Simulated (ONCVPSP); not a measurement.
Cm: pseudopotential generation

Curium (Cm, Z = 96), core [Xe] 4f14 5d10 6s2, reference valence 5f7 6p6 6d1 7s1.5 (an ion of charge +0.5), valence charge 16. Level asked for: ONCV potential, PBE, scalar-relativistic, made with ONCVPSP 4.0.1.

The input:
```
# ATOM AND REFERENCE CONFIGURATION
# atsym  z   nc   nv     iexc    psfile
  Cm 96.00   14    4        4      upf
#
#   n    l    f
    1    0    2.00
    2    0    2.00
    2    1    6.00
    3    0    2.00
    3    1    6.00
    3    2   10.00
    4    0    2.00
    4    1    6.00
    4    2   10.00
    4    3   14.00
    5    0    2.00
    5    1    6.00
    5    2   10.00
    6    0    2.00
    5    3    7.00
    6    1    6.00
    6    2    1.00
    7    0    1.50
#
# PSEUDOPOTENTIAL AND OPTIMIZATION
# lmax
    3
#
#   l,   rc,      ep,       ncon, nbas, qcut
    0    3.20    0.00    3    7    2.60
    1    2.20    0.00    3    7    5.30
    2    3.25    0.00    3    8    4.60
    3    1.40    0.00    3    7   14.00
#
# LOCAL POTENTIAL
# lloc, lpopt,  rc(5),   dvloc0
    4    3    1.20    1.00
#
# VANDERBILT-KLEINMAN-BYLANDER PROJECTORs
# l, nproj, debl
    0    2    0.50
    1    2    3.50
    2    2    0.40
    3    1    2.40
#
# MODEL CORE CHARGE
# icmod, fcfact, rcfact
    3    2.25    1.15
#
# LOG DERIVATIVE ANALYSIS
# epsh1, epsh2, depsh
   -3.00    5.00    0.02
#
# OUTPUT GRID
# rlmax, drl
    6.00    0.01
#
# TEST CONFIGURATIONS
# ncnf
    4
# nvcnf
#   n    l    f
    4
    5    3    7.00
    6    1    6.00
    6    2    1.00
    7    0    2.00
#
    4
    5    3    7.00
    6    1    6.00
    6    2    1.00
    7    0    1.00
#
    4
    5    3    7.00
    6    1    6.00
    6    2    1.00
    7    0    0.00
#
    4
    5    3    8.00
    6    1    6.00
    6    2    1.00
    7    0    0.00
#
```

Command:
```bash
oncvpsp.x < Cm.dat > Cm.out
```

Log (extracts):
```
ONCVPSP  (Optimized Norm-Conservinng Vanderbilt PSeudopotential)
scalar-relativistic version 4.0.1

#   n    l    f        energy (Ha)
    1    0    2.00    -4.7402575E+03
    2    0    2.00    -9.0120863E+02
    2    1    6.00    -7.3599912E+02
    3    0    2.00    -2.3083149E+02
    3    1    6.00    -1.8547977E+02
    3    2   10.00    -1.4894502E+02
    4    0    2.00    -6.0467480E+01
    4    1    6.00    -4.5694172E+01
    4    2   10.00    -3.1798803E+01
    4    3   14.00    -1.7396028E+01
    5    0    2.00    -1.3868509E+01
    5    1    6.00    -9.2075512E+00
    5    2   10.00    -4.5606285E+00
    6    0    2.00    -2.1725188E+00
    5    3    7.00    -3.6222403E-01
    6    1    6.00    -1.0663250E+00
    6    2    1.00    -1.7609751E-01
    7    0    1.50    -2.6151552E-01

Reference configufation results
  iterations    28
  all-electron total energy (Ha)   -3.12255495D+04

Begin loop to  construct optimized pseudo wave functions
and semi-local pseudopoentials for all angular momenta

   Wellstate for l =  0  n =  8
     eigenvalue =   0.2385
     asymptotic potential =   0.7385
     half-point radius =  6.5418

Calculating optimized projector #   1

 for l=   0

    Fraction of norm inside rc  0.388906
    Optimizing pswf for qcut=   2.60 a_B^-1,  ecut=   3.39 Ha
    Residual kinetic energy error=  2.09D-05 Ha
 ERROR pspot:  first pseudo wave function has node,          program will stop
 ERROR pspot: try changing psp parameters for this l
```

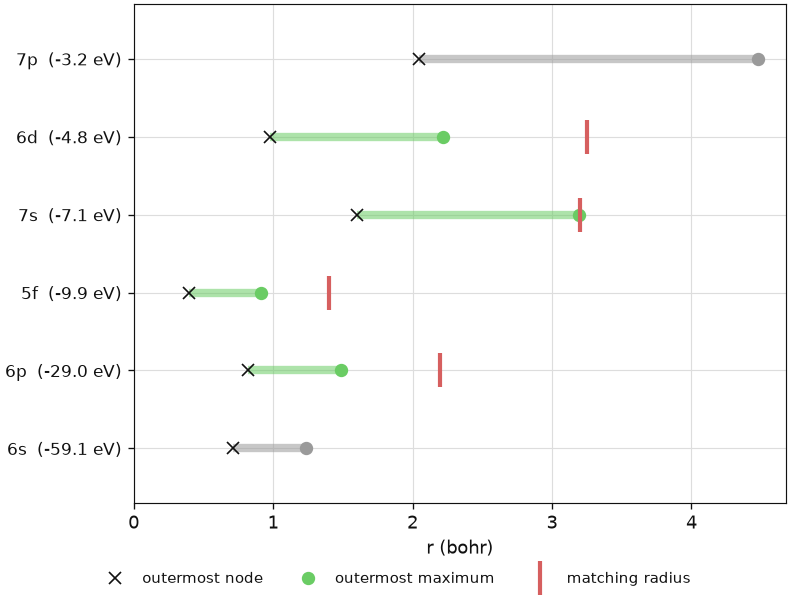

Figure 1. Outer shells of the all-electron reference atom: each bar runs from the outermost node (or the nucleus) to the outermost maximum of u(r); the tick is the radius chosen for the pseudo-wave. Shells without a tick have no pseudo-wave of their own. Levels, nodes and maxima are from ld1.x, scalar-relativistic.

- Radii against the shells: 6p: 2.20 bohr, outside the maximum; 5f: 1.40 bohr, outside the maximum; 7s: 3.20 bohr, outside the maximum; 6d: 3.25 bohr, outside the maximum.

Outcome:

```tsv
quantity	value
outcome	ended with an error
hardware	1 CPU thread, shared host
wall time	0.7 s
```

What went wrong:

The generator stopped with the message “ERROR pspot: first pseudo wave function has node, program will stop”. In words: the optimised pseudo-wave of the first projector has a node, so the radial equation cannot be inverted for a potential. It was at work on the s channel when it stopped.
